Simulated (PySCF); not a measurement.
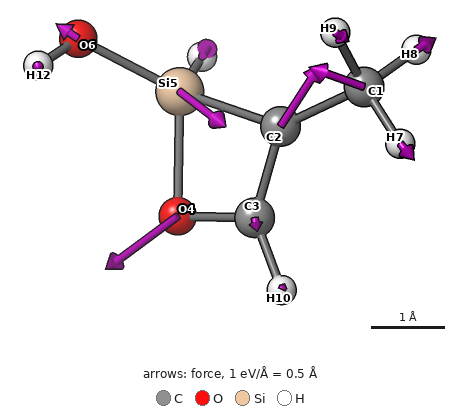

Starting geometry of C3H6O2Si with the computed forces as purple arrows. Style: ball-and-stick. Shown at a tilt.

The start comes from GFN2-xTB. Its atoms were then displaced at random by about 0.01 Å.

Theory: PBE0-D3(BJ)/def2-SVP geometry optimisation, gas phase in PySCF. 

Question: Is this structure relaxed? If not, where do the atoms go?

Answer: It isn't relaxed: the largest force vector, on an O atom, is 2.88 eV/Å. The final displacements have little in common with the starting forces (cosine between the two patterns 0.23). The largest move after the best rigid fit is that of an H atom, 0.33 Å. By element the largest moves are H 0.33 Å, O 0.13 Å, C 0.08 Å, Si 0.08 Å. Among the contacts that change: C–Si 1.900 → 1.849 Å, H–Si 1.429 → 1.480 Å, C–O 1.344 → 1.377 Å, O–Si 1.622 → 1.648 Å. Bond angles that change, for instance: C–O–Si 92.7° → 86.7°, C–Si–O 73.5° → 78.1°, Si–O–H 120.5° → 116.7°. Among other motions, torsion angles change about O–Si by about 25°. After 12 geometry steps the energy has fallen by 0.256 eV. The run took 60 s on 1 thread of Arm Neoverse V2 (shared host).
